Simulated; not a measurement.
# YZn: a trial structure relaxed

Where does YZn go from the start given, tenorite type (C2/c, No. 15)?

Method: DFT PBE, scalar-relativistic, plane waves, PAW.

## 1. The system as given

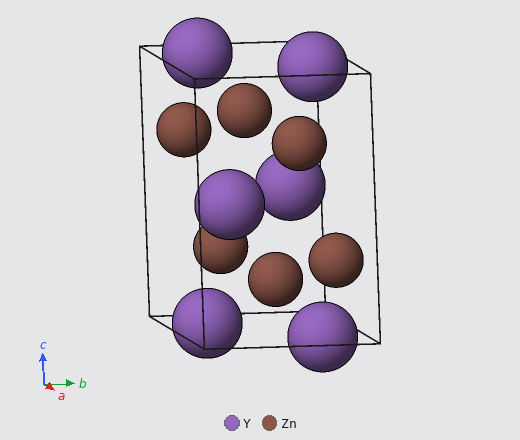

Start, viewed slightly off an axis; yttrium purple, zinc brown. Atoms on the faces are drawn again on the opposite ones. The cell drawn here is the conventional one.

Structure file:

```
Y Zn
1.0
     3.20599   -2.34277    0.00000
     3.20599    2.34277    0.00000
    -1.16369    0.00000    6.92423
Y Zn
2 2
Direct
  0.00000 0.50000 0.00000
  0.50000 0.00000 0.50000
  0.58160 0.41840 0.25000
  0.41840 0.58160 0.75000
```

## 2. Quick check of gap, pressure and forces

input.yaml

```yaml
crystal:
  lattice:
    - [3.2059942886, -2.3427708974, 0.0]
    - [3.2059942886, 2.3427708974, 0.0]
    - [-1.1636916648, 0.0, 6.9242275691]
  atoms:
    - { symbol: "Y", position: [0.0, 0.5, 0.0] }
    - { symbol: "Y", position: [0.5, 0.0, 0.5] }
    - { symbol: Zn, position: [0.5816, 0.4184, 0.25] }
    - { symbol: Zn, position: [0.4184, 0.5816, 0.75] }
basis:
  ecutwfc: 420
kpoints:
  mp_grid: { grid: [6, 6, 4] }
hamiltonian:
  xc: pbe
scf:
  occupations: { method: gaussian, width: 0.1 }
  lower_state_search: "off"
output:
  forces: true
  stress: true
  eigenvalues: true
```

Command:

```console
> dft run input.yaml --threads 1 --pin off --max-ram 2560MiB --backend cpu --events-out ev --progress --plain --runs-dir out
```

The program printed (excerpt; [...] marks lines left out):

```text
Warning: RAYON_NUM_THREADS=1 ignored (pool sized by the plan → 1); use --threads N
[...]
Pseudopotentials: kind: paw
Pseudopotential: Y, paw, valence charge 11, recommended cutoff 420 eV (normal), Y.paw
Pseudopotential: Zn, paw, valence charge 12, recommended cutoff 420 eV (normal), Zn.paw
Functional definition: PBE
[...]
Crystal: 4 atoms, lattice volume = 104.015 Å³
Basis set: ecut = 420 eV, 2041 PW (Γ), exchange–correlation on 54×54×96 points (8 copies of the dense FFT grid, shifted against one another)
Bands: 28, of which v1, the nominal top of the filled ones, is band 23 counted from 1 (22 counted from 0)
Symmetry: 4 space group operations
Space group: C2/c (ITA 15), of the structure as read, at distance tolerance 4.7e-5 Å
[...]
SCF converged after 7 iterations
Free energy (F): -14334.071456 eV
[...]
E sigma→0 (E₀):  -14334.061234 eV
Entropy (-TS):   -0.020444 eV (-5.111 meV/atom)
Fermi energy:    8.582658 eV
[...]
--- Forces (eV/Å), atoms counted from 1 ---
  atom   1  Y      0.00000000    -0.00000000     0.00000000
  atom   2  Y     -0.00000000     0.00000000     0.00000000
  atom   3  Zn    -0.00000000    -0.91316052     0.00000000
  atom   4  Zn     0.00000000     0.91316052    -0.00000000
[...]
--- Stress (GPa, compression-positive) ---
        9.791593      -0.000000      -3.196202
       -0.000000      -0.877262       0.000000
       -3.196202       0.000000       8.945696
  P = ⅓ Tr σ = 5.9533 GPa (59.533 kbar)
--- Band table (eV; the first three rows and the last of 47) ---
[... band rows left out ...]
[...]
```

It took 7.6 s on 1 thread of Arm Neoverse V1, shared host; peak memory 0.4 GiB.

The probe gives pressure 6.0 GPa, largest force 0.91 eV/Å, gap on this mesh none (metal). Stress or forces are large, so a loose relaxation on a coarse mesh comes first.

(Part 1 of 3 ends here.)
